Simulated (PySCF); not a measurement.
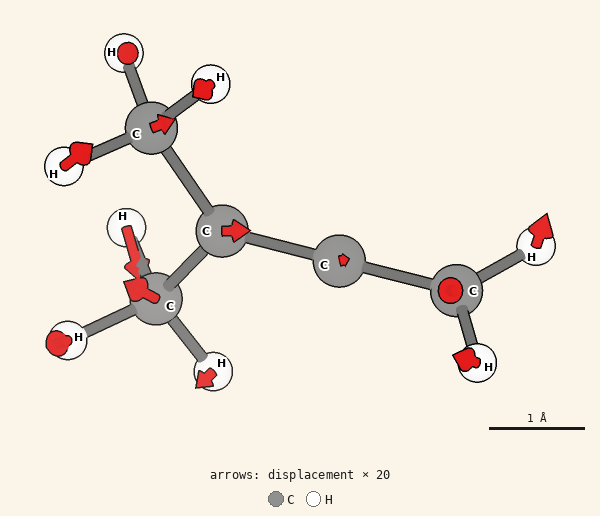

This is a relaxation of C5H8. The starting structure is drawn; red arrows show the displacements, 20 times their true length. The two geometries are superimposed by the best rigid fit.

Style: ball-and-stick. Shown from a free direction.

The start comes from GFN2-xTB. Its atoms were then displaced at random by about 0.01 Å.

These are results of PySCF 2.14.0, density-fitted response routines, PBE0-D3(BJ)/def2-TZVP geometry optimisation, gas phase, not measurements. 

**What did the optimiser do to the structure, and how much energy did it gain?**

The energy falls by 1.55 kcal/mol in 5 geometry steps. The atom that moves furthest after the best rigid fit is an H atom (0.034 Å). Largest moves by element: H 0.034 Å, C 0.026 Å. Near-neighbour distances that change, for instance: C–H 1.131 → 1.095 Å, C–C 1.474 → 1.501 Å, C–H 1.068 → 1.086 Å, C–C 1.318 → 1.301 Å. Among the angles between lasting bonds that change: H–C–H 111.3° → 108.6°.

Timing: the PBE0-D3(BJ)/def2-TZVP geometry optimisation behind this (13 atoms in its input) took 92 s (wall time) on 2 threads of Intel Xeon at 2.7 GHz, with a peak memory of 1 GiB. The host was shared with other jobs.
